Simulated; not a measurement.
# Redistribution: C3H7I + C2H6Si → C3H10Si + C2H3I

Species: C3H7I (2-iodopropane) `CC(C)I`, singlet; C2H6Si (vinylsilane) `C=C[SiH3]`, singlet; C3H10Si `CC(C)[SiH3]`, singlet; C2H3I (vinyl iodide) `C=CI`, singlet. The partners trade I for SiH3; both sit on C, so the bond types are kept.

Shapes, held fixed at every level: PBE0-D4/def2-TZVP. Programs: an electronic-structure code. The zero-point and thermal change to 298 K, harmonic and unscaled (PBE0-D4/def2-TZVP), is -1.8 kJ/mol.

| level | kind | ΔH(298 K) (kJ/mol) | less CCSD(T)/def2-TZVPP | core time (sum over the molecules) |
| --- | --- | --- | --- | --- |
| SPW92/def2-TZVPP | LDA | +15.4 | -6.7 | 16 s |
| r2SCAN-D4/def2-TZVPP | meta-GGA | +20.2 | -1.9 | 48 s |
| BHLYP-D4/def2-TZVPP | global hybrid | +24.3 | +2.2 | 33 s |
| wB97M-V/def2-TZVPP | range-separated hybrid | +20.0 | -2.1 | 1.8 min |
| B2PLYP/def2-TZVPP | double hybrid | +22.6 | +0.5 | 57 s |
| MP2/def2-SVP | perturbation theory | +22.3 | +0.2 | – |
| CCSD/def2-SVP | coupled cluster or CI | +22.3 | +0.2 | – |
| CCSD(T)/def2-TZVPP | coupled cluster or CI | +22.1 | 0.0 | 18 min |

The highest level, CCSD(T)/def2-TZVPP, gives ΔH(298 K) = +22.1 kJ/mol; the levels span +15.4 to +24.3. The column of differences is taken from that level and isn't an error. No measured value is set beside it here. For atoms past krypton def2 sets carry core potentials with scalar relativity. Correlated rows may include outer-core shells of I, which these sets cover unevenly. Core time is wall time times threads, on shared x86 and Arm servers, and rough.

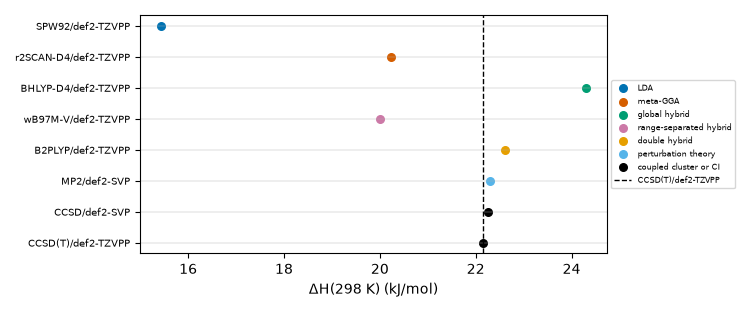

The values of the table, level by level.

Time and hardware: 32 timed runs behind this (inputs of 6 to 14 atoms) took 0.95 s to 2.6 min of wall time each (median 3.9 s), on 2 to 4 threads of various AMD EPYC and Arm Neoverse processors (where recorded). For example: BHLYP-D4/def2-TZVPP single point (4 runs), 1.5 to 3.2 s each; PBE0-D4/def2-TZVP vibrational analysis (4 runs), 34 s to 2.5 min each. This isn't a like-for-like benchmark. Some hosts were shared, and the program was a development build.
